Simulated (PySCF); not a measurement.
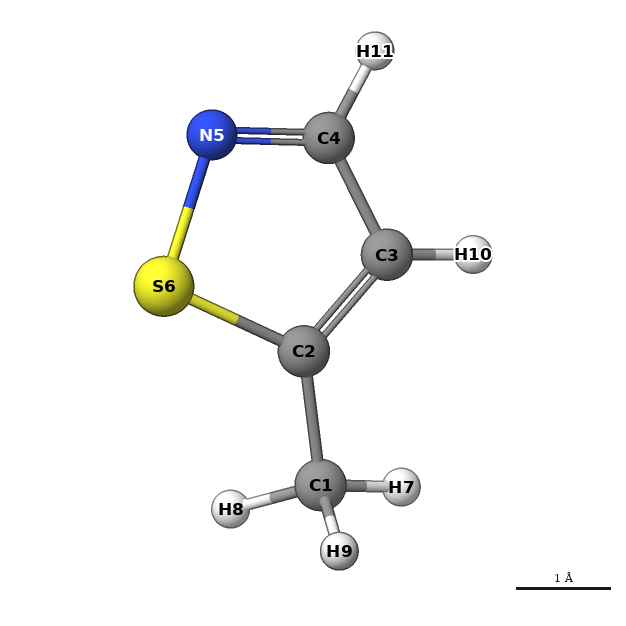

The view is orthographic, and the bar gives the scale. Geometry: a distorted geometry made from a computed GFN2-xTB structure, not a minimum.

Give an XYZ file in the frame of the picture: x to the right, y up, z towards the viewer, origin at the mean of the atomic positions.

```xyz
11
C4H5NS
C   -0.01  -1.79  -0.21
C   -0.19  -0.35   0.23
C    0.70   0.68  -0.03
C    0.08   1.94   0.19
N   -1.17   1.97   0.60
S   -1.69   0.34   0.74
H    0.86  -1.81  -0.82
H   -0.97  -2.04  -0.81
H    0.19  -2.50   0.66
H    1.63   0.69  -0.65
H    0.57   2.87   0.12
```

The PBE0/pcSseg-1 NMR shielding run behind this (11 atoms in its input) took 11 s of wall time on one thread (processor not recorded).
